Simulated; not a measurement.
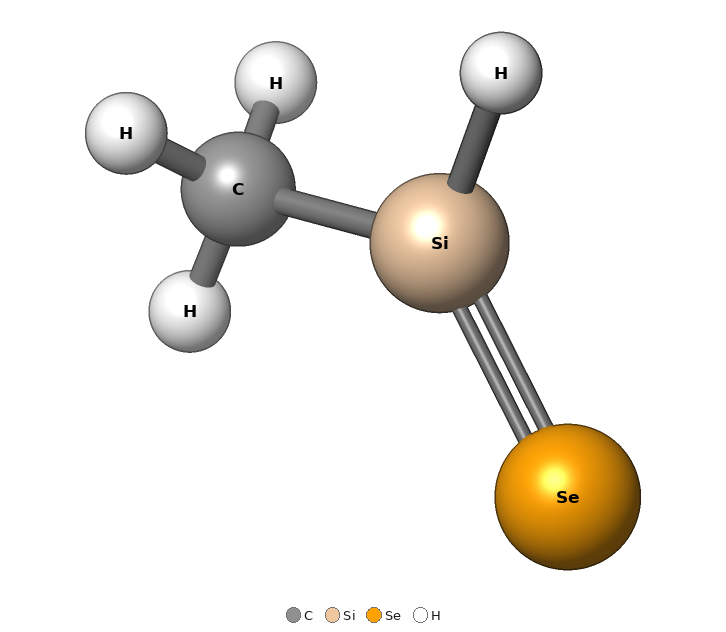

Source: calculation with the program.

Ball-and-stick drawing of a structure. Double and triple bonds are drawn as two and three sticks.

Describe the molecule.

Formula CH₄SeSi. SMILES: `C[SiH]=[Se]`. It has no ring. Among its groups: Si–H bond. This geometry has Cs symmetry. Coordination: 1 C tetrahedral; 1 Si trigonal planar.

The PBE0-D4/def2-TZVP relaxation behind this (7 atoms in its input) needed 58 s of wall time on 2 threads of Arm Neoverse V1. The host was shared, and the program was a development build.
